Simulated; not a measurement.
# Electron bands of GeH

A single layer of GeH with a hexagonal cell, 3.8 Å from its lowest to its highest nuclei, with a = 3.966 Å in the plane. These bands were calculated with the LDA functional (a plane-wave cutoff of 420 eV and 6 × 6 × 1 k-points). Dots are the computed points. Zero is the top of the valence band.

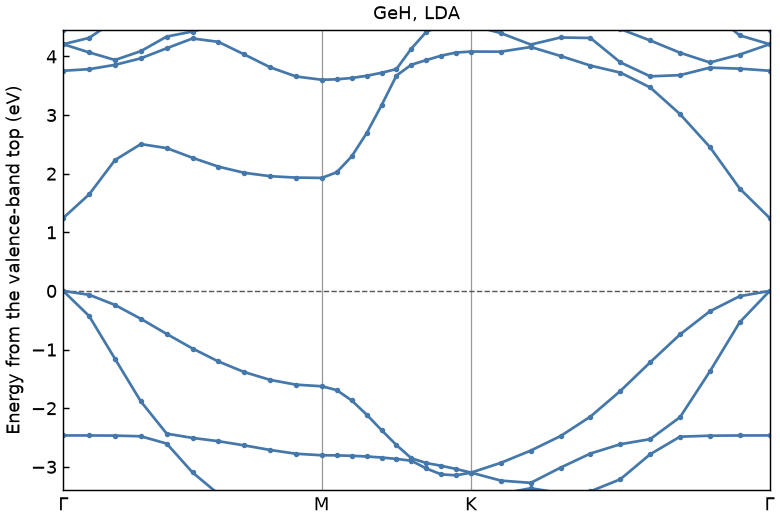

Both band edges lie at Γ on this path. The smallest gap on the path, 1.25 eV, is a vertical one to within 0.01 eV. Gaps from LDA tend to fall short of measured ones, often by a third or more. Spin–orbit coupling isn't included.

```
point  highest filled (eV)  lowest empty (eV)  difference (eV)
    Γ                 0.00               1.25             1.25
    M                −1.63               1.93             3.55
    K                −3.10               4.08             7.18
```

Measured cost: 6.8 s on 1 × NVIDIA H100 80GB HBM3 (shared by up to 6 runs) with 2 threads of AMD EPYC 7R13 (Zen 3), shared host (SCF and bands, LDA, GeH, 4 atoms, k-mesh 6×6×1, cutoff 420 eV).
